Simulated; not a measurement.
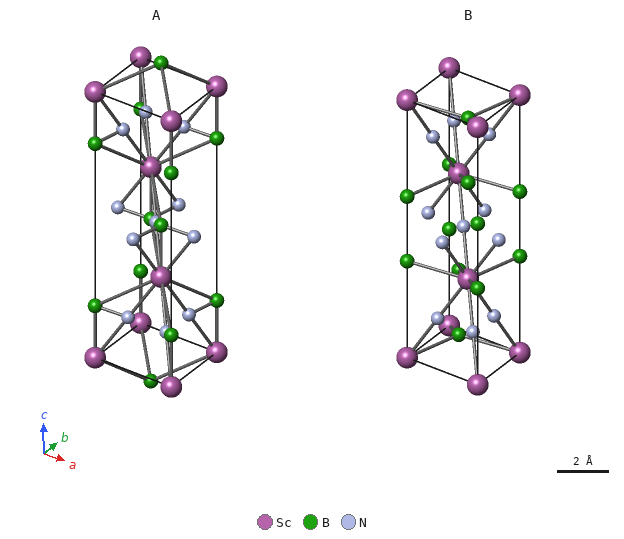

Two geometries of solid ScB₂N₃ (a generated structure, set up in R-3m) (coarse preliminary run), drawn at one scale. One is the start of a relaxation, the other its converged end. Style: ball-and-stick. Shown: the conventional cell (3 times the calculation's cell), from a free direction. Lengths and directions refer to the drawn axes.

Theory: DFT PBE, scalar-relativistic, plane waves, PAW. Settings: plane-wave cutoff 420 eV; k-point mesh 6 × 6 × 6; occupations gaussian; smearing width 0.1 eV; no spin polarisation; cell and atoms relaxed; force threshold 0.04 eV/Å; at most 70 steps.

Q: Which of the two is the end point?

A: Structure A is the relaxed one. The energy falls by 14.748 eV per cell of the calculation in 16 accepted moves (18 points after the start). Largest force component: 0.044 eV/Å at the start, 0.024 eV/Å at the end. The pressure goes from −7.89 to 0.28 GPa. At 2 points the geometry stayed and the basis and grid were re-selected for the new cell (energy shift of 80.0 meV per cell of the calculation at most each time). The largest moves relative to the cell, 1.99 Å, are those of B atoms. Sc and N stay in place. The drawn cell changes as follows: a = b 4.533 → 4.895 Å (+8.0 %), c 10.752 → 11.095 Å (+3.2 %); the volume changes by +20.3 %. Some distances before and after: B–Sc 4.027 → 2.162 Å, B–N 2.590 → 1.447 Å, B–Sc 2.655 → 3.216 Å, N–Sc 2.219 → 2.327 Å. New near contacts form: B–N (2.59 → 1.45 Å), B–Sc (4.03 → 2.16 Å). Among the angles between lasting bonds that change: N–Sc–N 61.4° → 63.4°, N–Sc–N 118.6° → 116.6°. The space group stays R-3m (No. 166). Cost: 2.1 min on 1 thread of Arm Neoverse N1 (shared host), peak memory 0.37 GiB.
